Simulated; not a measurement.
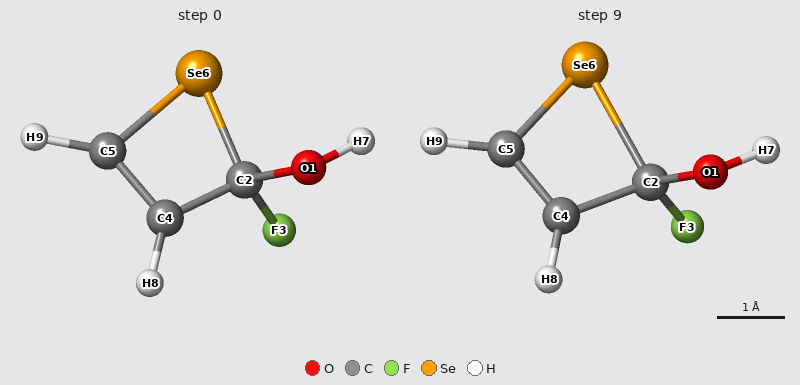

The structure of C$_{3}$H$_{3}$FOSe (coarse preliminary run) before (left) and after (right) a relaxation, at one scale.

Style: ball-and-stick. Shown at a tilt.

The start comes from a force field.

Theory: RKS PBE-D4/def2-SVP. Set-up: force threshold 0.03 eV/Å; at most 200 steps.

Summarise the run.

Answer. After 8 accepted moves (9 points after the start) the energy has fallen by 0.881 eV. Largest force component: 4 eV/Å at the start, 0.011 eV/Å at the end. The line search rejected the trial step at point 3 of the run, counted from 0. Se6 moves most after the best rigid fit: 0.26 Å. By element the largest moves are Se 0.26 Å, H 0.15 Å, F 0.14 Å, C 0.11 Å, O 0.09 Å. Among the contacts that change: C2–Se6 1.839 → 2.142 Å, O1–C2 1.468 → 1.353 Å, C2–C4 1.417 → 1.504 Å, C5–Se6 1.951 → 1.915 Å. Among the angles between lasting bonds that change: C4–C2–Se6 98.8° → 88.0°, C4–C5–Se6 95.3° → 102.6°, C2–C4–H8 133.0° → 125.8°. The run took 5.5 s on 4 threads of AMD EPYC 9R45 96-Core, on a shared host.
